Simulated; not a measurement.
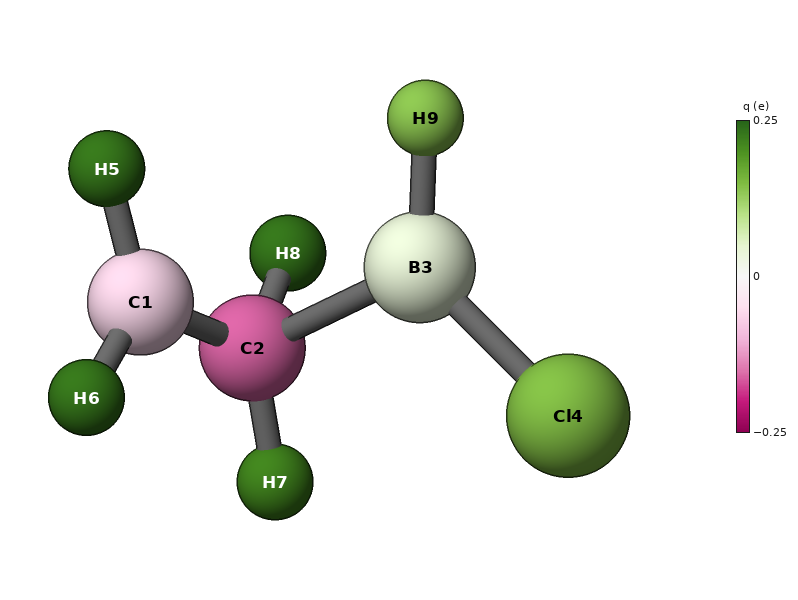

Atoms are coloured by their Mulliken charges. Charge +1, singlet. Computed geometry: PBE0-D4/def2-TZVP optimisation. No frequency run is at hand to confirm it as a minimum. Properties computed with RKS PBE0-D4/def2-TZVP.

Q: Which atom carries the highest charge (most positive or least negative)?

A: H5, H6, H8 (0.23 e).

Q: And the lowest?

A: C2 (−0.16 e).

List the Mulliken charges.

```
atom  value (e)
  C1      −0.06
  C2      −0.16
  B3       0.04
 Cl4       0.15
  H5       0.23
  H6       0.23
  H7       0.21
  H8       0.23
  H9       0.14
```

Mulliken values depend strongly on the basis set and can even reverse the polarity of a bond.

The PBE0-D4/def2-TZVP run behind this (9 atoms in its input) took 41 s of wall time on 2 threads of AMD EPYC 7B13. The host was shared, so the time is rough. The program was a development build.
